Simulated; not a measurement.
# Mo/MgO/TiC: predicting the current at a higher bias

Set-up. Plane waves with PAW datasets, PBE. The lower electrode is Mo (bcc 001), the upper TiC (rock salt 001) and the barrier 2 atomic planes of MgO (rock salt 001), 6.7 Å between the electrodes' last planes; the interfaces come from a short slab relaxed first (with D3(BJ) where the barrier is layered). Density and potential are solved under bias with the ions held; a positive bias raises the lower lead's Fermi level. The zero-bias conductance is G₀ = 5.93e11 S/m². The mesh check is the change of the current on every other mesh point.

The runs shown:

| V (V) | J (ampere/m²) | J / G₀V | mesh check (%) | lead misfit (meV) |
| --- | --- | --- | --- | --- |
| −0.15 | −9.15e10 | 1.0295 | 25 | 33 |
| +0.15 | 7.70e10 | 0.8667 | 14 | 33 |

Task: Write J = G₀V (1 + aV + bV²), the first terms of a series in the bias, fix a and b from the two rows, and predict J at +1 V.

**Worked fit.** The odd part gives a = (0.8667 − 1.0295) / (2 × 0.15) = −0.543 V⁻¹, and the even part b = ((0.8667 + 1.0295) / 2 − 1) / 0.15² = −2.308 V⁻². At 1 V the bracket is 1 + (−0.543) + (−2.308) = −1.850, so J = −1.10e12 ampere/m².

Check: The run gave 1.07e12 ampere/m² (J / G₀V = 1.809), with a mesh check of 19 %. The series gives a current of the wrong sign, so it fails outright. The even part b rests on a departure from 1 smaller than the two mesh checks could make it, so its size and sign weren't secure. Whether higher terms of the series or mesh errors of the fitted rows make the miss wasn't traced.

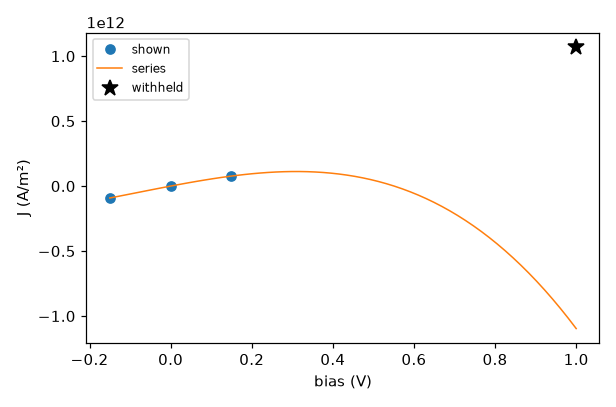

Series and withheld point.

**Limits.** The interfaces are ideal, one cell wide, strained to a common net and relaxed from one registry with their symmetry kept. No spin-orbit coupling, phonons, disorder or image charges enter. The rows shown are chosen by tests on error estimates (under 100 to 120 %), lead steps (under 150 meV, though the program warns over 25), intact interfaces and, for fits, a steady trend in the rows shown; the data set holds 87 series of this kind, and not all pass.

Measured cost of this study's runs, whether or not they are used above (PBE, cutoff 420 eV), all on 8 threads of Arm Neoverse V2, shared host:

| run | formula | atoms | k-mesh | wall time |
| --- | --- | --- | --- | --- |
| cell relaxation | Mo | 2 | 12×12×10 | 5.3 s |
| cell relaxation | TiC | 4 | 12×12×7 | 3.5 s |
| relaxation of atoms | MgTiMoCO | 20 | 8×8×1 | 58 s |
| SCF and current under bias | Mg2Ti12Mo13C12O2 | 41 | 10×10×1 | 39 min |
